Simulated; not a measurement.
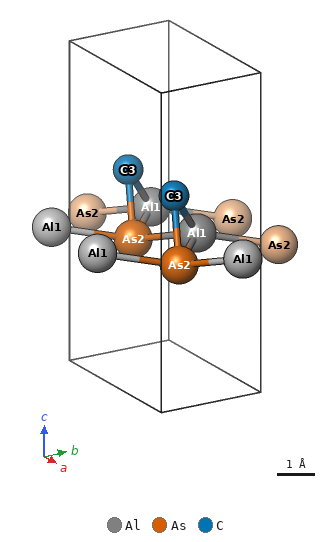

Fig. 1: The input geometry (ball-and-stick view of the 2 × 1 repeat of the cell, with the vacuum cut short, seen slightly off an axis; neighbours outside the cell are drawn fainter; atoms are numbered from 1 in the order of the input). An atom can appear more than once, as a periodic image. Near neighbours in the periodic cell (some may lie outside the picture): Al has 3 As at 2.38 Å and 1 C at 2.39 Å; As has 3 Al at 2.38 Å and 1 C at 1.89 Å; C has 1 Al at 2.39 Å and 1 As at 1.89 Å.

Geometry relaxation, with input and output: AlAsC (part 1 of 7)

System: AlAsC (slab, 3 atoms in the cell).
Method: DFT PBE+D3(BJ), scalar-relativistic, plane waves, PAW, PAW set soft_1, spin-polarised.

The input holds or restrains some coordinates. Forces given for the steps count only the free coordinates. Figures and captions count atoms from 1; the log counts them from 0 in places.

The input:
```yaml
crystal:
  lattice:
    - [4.0381638196, 0.0, 0.0]
    - [-2.0190819098, 3.4971524524, 0.0]
    - [0.0, 0.0, 15.95863871]
  atoms:
    - { symbol: Al, position: [0.3333333333, 0.6666666667, 0.2793871577] }
    - { symbol: As, position: [0.6666666667, 0.3333333333, 0.2506479451] }
    - { symbol: C, position: [0.5555555556, 1.3333333333, 0.3656330744], spin: 2.0 }
basis:
  ecutwfc: 420
kpoints:
  mp_grid: { grid: [9, 9, 1] }
hamiltonian:
  xc: pbe
  pseudopotentials: { kind: paw, paw: { folder: soft_1 } }
  dispersion: d3bj
scf:
  occupations: { method: gaussian, width: 0.05 }
output:
  forces: true
  eigenvalues: true
  populations: true
  write_density: true
  write_potential: true
  elf: true
  volumetric_format: npy
magnetization:
  spin_polarized: true
relax:
  adjacent_minimum: "off"
  f_tol: 0.025
  max_steps: 16
  constraints: [{ sites: [0, 1] }, { sites: [2], fix: xy }]
efield:
  axis: 3
  dipole_correction: true
  ramp_width: 0.04
```

Run as:
```bash
dft run input.yaml --threads 1 --pin off --max-ram 3072MiB --backend cpu --events-out ev --progress --plain --runs-dir out
```

Log:
```
Engine: dft, x86_64-unknown-linux-gnu
Pseudopotentials: kind: paw
Pseudopotential: Al, paw, valence charge 3, recommended cutoff 420 eV (normal), [file]
Pseudopotential: As, paw, valence charge 15, recommended cutoff 420 eV (normal), [file]
Pseudopotential: C, paw, valence charge 4, recommended cutoff 420 eV (normal), [file]
Functional definition: PBE
  parameter kappa = 0.804
  parameter beta = 0.06672455060314922
  exchange = pbe_x(kappa = kappa, mu = beta*pi^2/3)
  correlation = pbe_c(beta = beta)
Crystal: 3 atoms, lattice volume = 225.369 Å³
Basis set: ecut = 420 eV, 4409 PW (Γ), exchange–correlation on 54×54×216 points (8 copies of the dense FFT grid, shifted against one another)
Bands: 16, of which v1, the nominal top of the filled ones, is band 11 counted from 1 (10 counted from 0)
Symmetry: 1 space group operations
k-points: 41 of 81 (time reversal used)
Non-local potential: Al, projectors of the file, l = 0: 2, l = 1: 2, l = 2: 1
Non-local potential: As, projectors of the file, l = 0: 2, l = 1: 2, l = 2: 3, l = 3: 1
Non-local potential: C, projectors of the file, l = 0: 2, l = 1: 2, l = 2: 1
PAW form: soft (Blöchl's): semilocal exchange-correlation on the pseudo side does not see the compensation charge
PAW one-centre angular grid: Al, 110 points (default); XC on 64 Gauss nodes
PAW one-centre angular grid: As, 590 points (default); XC on 64 Gauss nodes
PAW one-centre angular grid: C, 110 points (default); XC on 64 Gauss nodes
Initial density: superposition of atomic densities (neutral atoms: chi_scale 0, normalization atom)
Starting moments: Σ|m| = 2 μB on 1 of 3 sites
Initial wavefunctions: pseudopotential atomic-orbital guess
Functional: x = pbe(κ = 0.804, μ = 0.2195149727645171), c = pbe(β = 0.06672455060314922)
```

Cost: the PBE+D3(BJ) relaxation behind this (3 atoms in its input) took 3.4 min of wall time on one thread of AMD EPYC 9R45 (Zen 5), with a peak memory of 0.67 GiB. The host was shared, so the time is rough. The program was a development build.
